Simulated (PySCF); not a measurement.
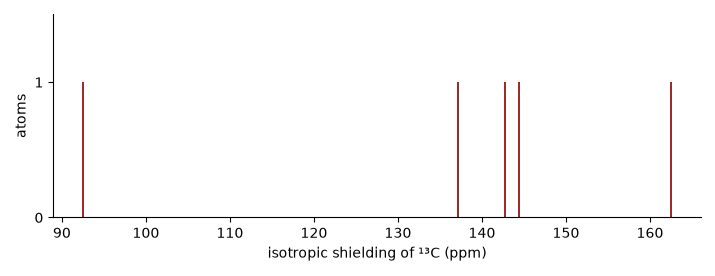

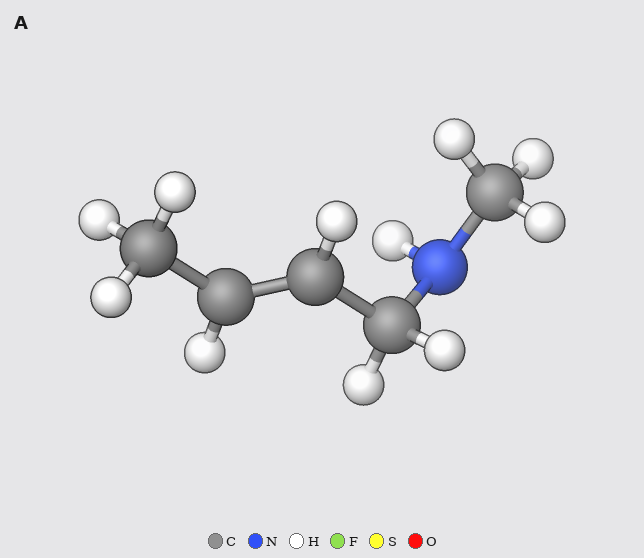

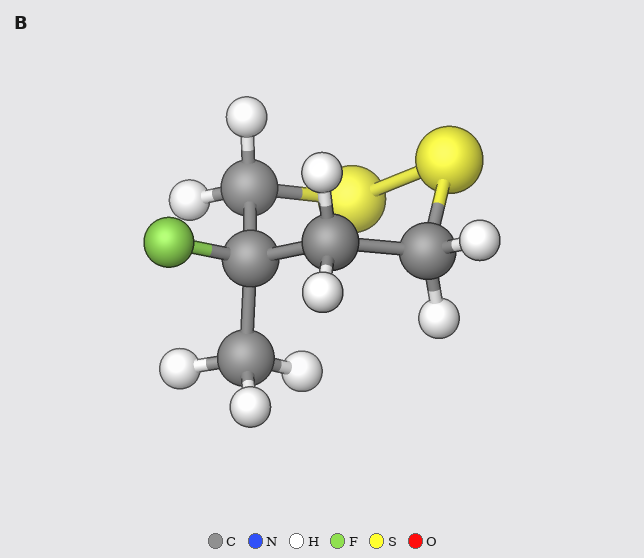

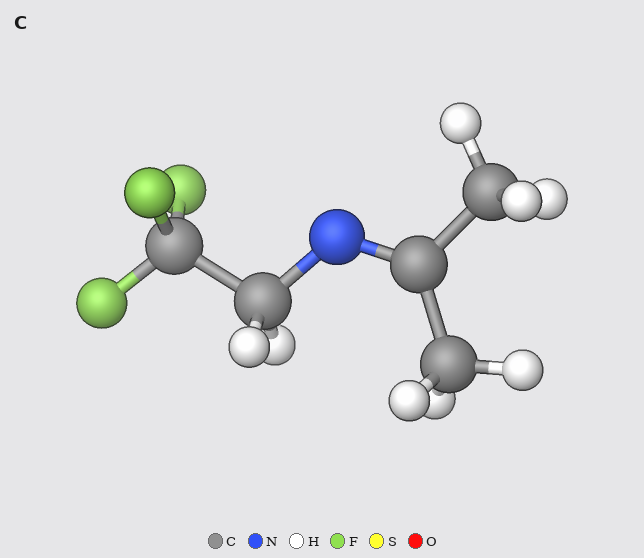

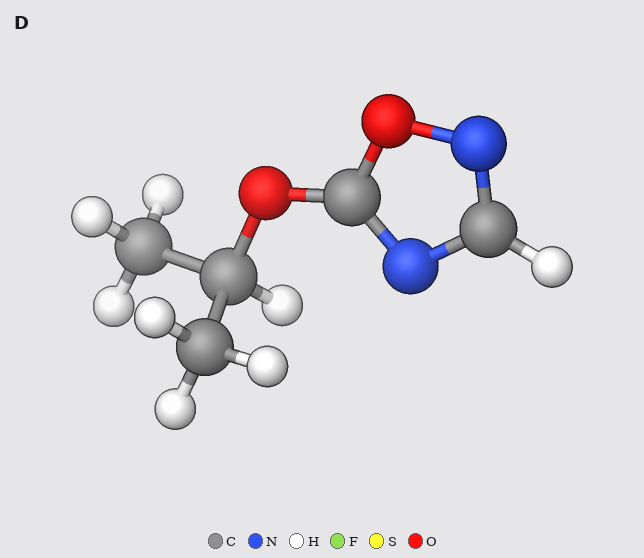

The sticks are computed shieldings of one of the molecules, for one fixed geometry (GFN2-xTB) with near-equal lines merged to their mean. Low shielding means a high chemical shift. Method: GIAO PBE0/pcSseg-1 NMR shielding, non-relativistic, gas phase (PySCF 2.14.0).

**Match the spectrum to a structure.**

B, `C[C@@]1(F)CCSSC1`. Its 5 C atoms give lines at 92.5, 137.1, 142.7, 144.4, 162.5 ppm.

Run times: 4 timed runs behind this (PBE0/pcSseg-1 NMR shielding; inputs of 17 atoms) needed 20 to 37 s of wall time each, on one thread of Arm Neoverse V1 or Arm Neoverse V2. The hosts were shared with other jobs.
